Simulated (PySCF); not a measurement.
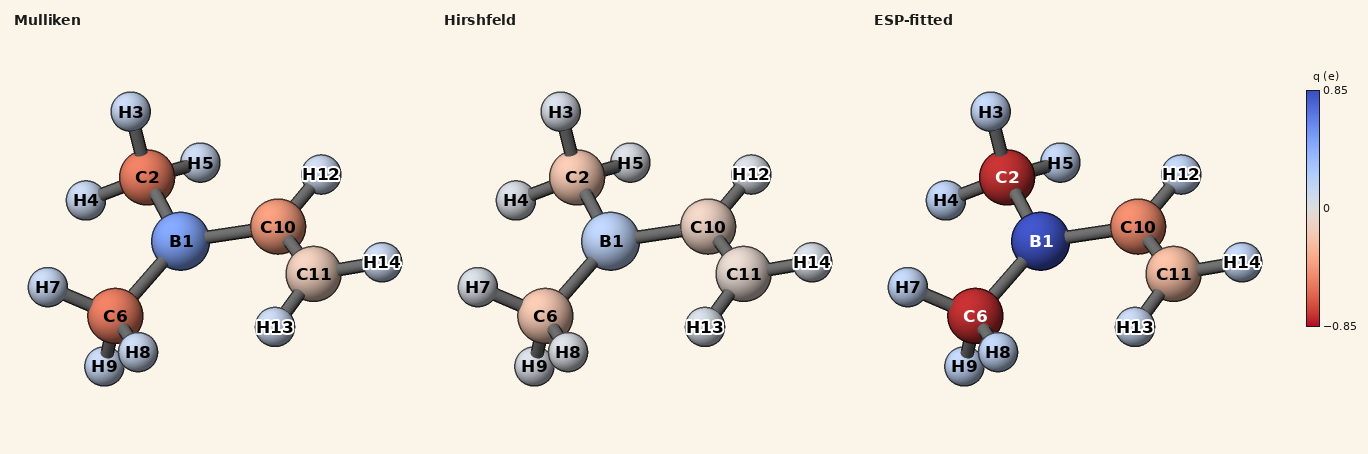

Atomic charges of one calculation by 3 schemes, on one colour scale. The geometry was computed by an optimisation with PBE0-D3(BJ)/def2-SVP. No frequency run is at hand to confirm it as a minimum. Method: PBE0/pcSseg-1 (PySCF 2.14.0).

Which scheme gives the most polar picture (largest mean size of the charges)?

The ESP-fitted charges are the largest in size here, and the Hirshfeld charges the smallest.

On which atom do the schemes disagree most?

On B1 (from 0.19 to 0.81 e).

List the charges (e), one line for each set of equivalent atoms.

```
atom  Mulliken  Hirshfeld  ESP-fitted
  B1      0.48       0.19        0.81
  C2     −0.53      −0.19       −0.77
  H3      0.14       0.05        0.16
  H4      0.12       0.04        0.17
  H5      0.13       0.04        0.15
  C6     −0.53      −0.19       −0.77
  H7      0.13       0.04        0.16
  H8      0.12       0.03        0.17
  H9      0.14       0.05        0.17
 C10     −0.41      −0.12       −0.48
 C11     −0.14      −0.06       −0.25
 H12      0.11       0.04        0.17
 H13      0.12       0.05        0.14
 H14      0.12       0.05        0.16
```

Time and hardware: the PBE0/pcSseg-1 NMR shielding run behind this (14 atoms in its input) took 21 s (wall time) on one thread of Intel Xeon at 2.7 GHz, with a peak memory of 0.66 GiB. The host was shared with other jobs.
